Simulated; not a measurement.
## Electronic structure of C3H3Si (doublet) in real space

Input

```
crystal:
  periodic: [false, false, false]
  atoms:
    - { symbol: C, position_ang: [-0.28912, 0.82966, -0.05451] }
    - { symbol: C, position_ang: [0.30375, -0.46904, 0.23622] }
    - { symbol: C, position_ang: [0.41435, -1.70837, 0.49643] }
    - { symbol: Si, position_ang: [2.29138, -1.36276, 0.47947] }
    - { symbol: H, position_ang: [0.38742, 1.63336, 0.24551] }
    - { symbol: H, position_ang: [-0.494, 0.93225, -1.12318] }
    - { symbol: H, position_ang: [-1.22957, 0.94883, 0.48854] }
magnetization:
  spin_polarized: true
  initial_magnetization: 1
basis:
  gaussian: { orbitals: "6-31G" }
hamiltonian:
  xc: pbe
relax:
  f_tol: 0.015
  max_steps: 40
output:
  orbitals: {}
```

Command:

```sh
dft run input.yaml --threads 1 --pin off --max-ram 2048MiB --backend cpu --events-out ev --progress --plain --runs-dir out
```

The fields are those of the relaxed geometry.

Computed with UKS PBE/6-31G.

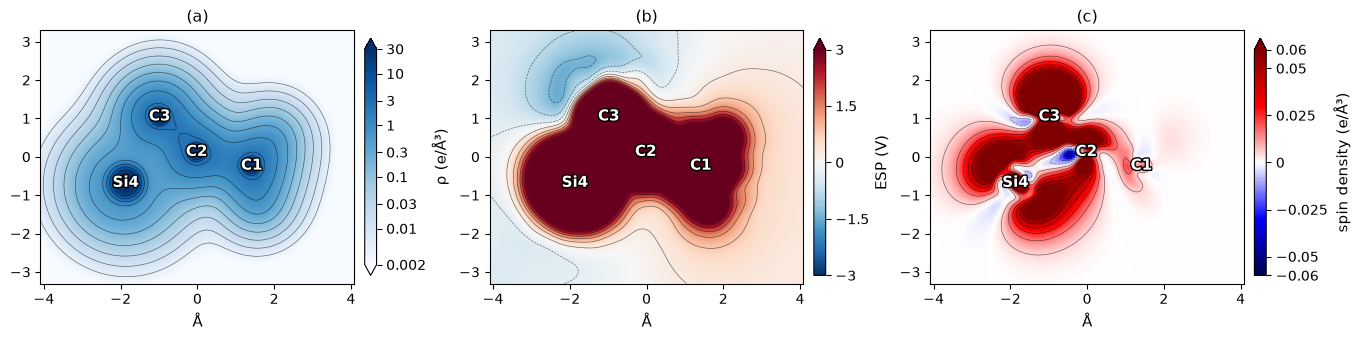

Figure 1. (a) total electron density; (b) electrostatic potential; (c) spin density on the plane of atoms C1, C2 and C3.

Question: Interpret the plot.

Answer: The plane passes through C and Si nuclei.
C–C (1.33 Å): ρ at the midpoint is about 2.1 e/Å³.
C–Si (1.94 Å): the density is about 0.63 e/Å³ at the midpoint.
C–C (1.48 Å): the density is about 1.6 e/Å³ at the midpoint.
C–Si (2.01 Å): the density is about 0.6 e/Å³ at the midpoint, with its minimum of 0.52 e/Å³ about 1.2 Å from C.
The unpaired spin (1 electron) lies mostly on C3 (about 0.5), Si4 (about 0.4) and C2 (about 0.1), in electrons by Hirshfeld's partition.
In this plane, outside the dense part of the molecule, the potential is most negative (−1.5 V) near C3.

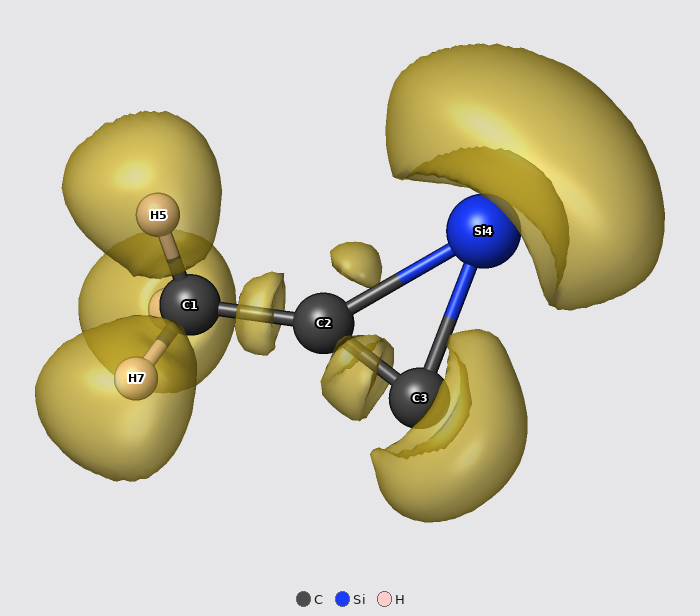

Figure 2. Isosurface of the ELF at 0.8 (yellow), seen at a tilt. Only the valence region is drawn (cores and ρ < 0.01 e/Å³ removed).

Question: Describe the localisation domains.

Answer: The ELF exceeds this value in two regions between bonded C–C atoms (shared pairs), one region between bonded C–Si atoms (shared pairs), three regions around hydrogen nuclei, one lobe on C, pointing away from the bonds (non-bonding electrons) and one lobe on Si, pointing away from the bonds (non-bonding electrons). Profiles from the grid: C–C (1.33 Å): the ELF peaks at about 0.90 between the atoms: a multiple bond. C–Si (1.94 Å): the ELF peaks at about 0.80 in the valence shell of C, 0.7 Å from its nucleus, and is about 0.60 at the midpoint.

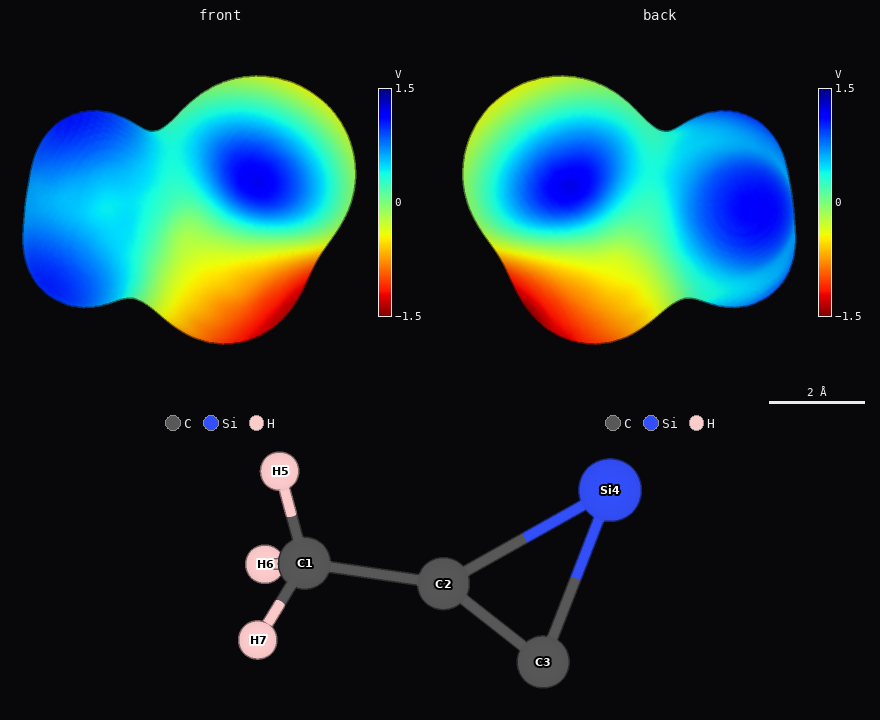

Figure 3. The molecular electrostatic potential painted on the density surface at 0.002 e/bohr³, seen from the front and from behind; red is negative and blue positive. The bare structure is drawn below in the same view.

Question: Which sites attract a positive test charge, and which a negative one?

Answer: A positive charge is drawn to the negative regions and a negative charge to the positive ones. The most negative region (about −1.4 V) lies over C3, the most positive (about +1.2 V) over Si4 and H6.

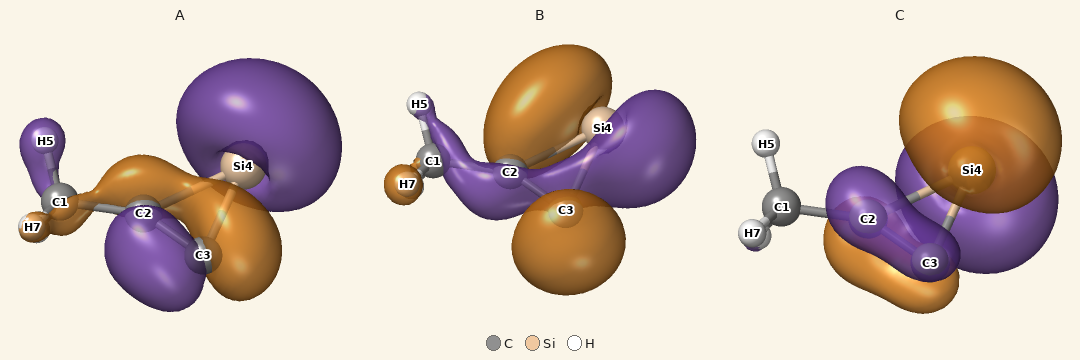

Figure 4. Three frontier orbitals at ±0.1 Å⁻³ᐟ² (orange and purple are the two phases), in no order.

Question: Which picture is the HOMO−1, the HOMO and the LUMO? All are α orbitals.

Answer: A is the HOMO−1 (α) (−6.37 eV). By Hirshfeld shares it lies mainly on Si4 (about 55 %), C3 (about 25 %) and C2 (about 15 %). B is the HOMO (α) (−4.46 eV). It lies mainly on Si4 (about 40 %), C3 (about 40 %) and C2 (about 15 %). C is the LUMO (α) (−2.94 eV). By Hirshfeld shares it lies mainly on Si4 (about 80 %), C2 (about 10 %) and C3 (about 10 %).

Question: What is the gap between the highest occupied and lowest empty α orbitals?

Answer: 1.52 eV between the orbital energies.

Cost: the PBE/6-31G relaxation behind this (7 atoms in its input) took 17 s of wall time on one thread of Arm Neoverse V2, with a peak memory of 0.12 GiB. The host was shared, and the program was a development build.
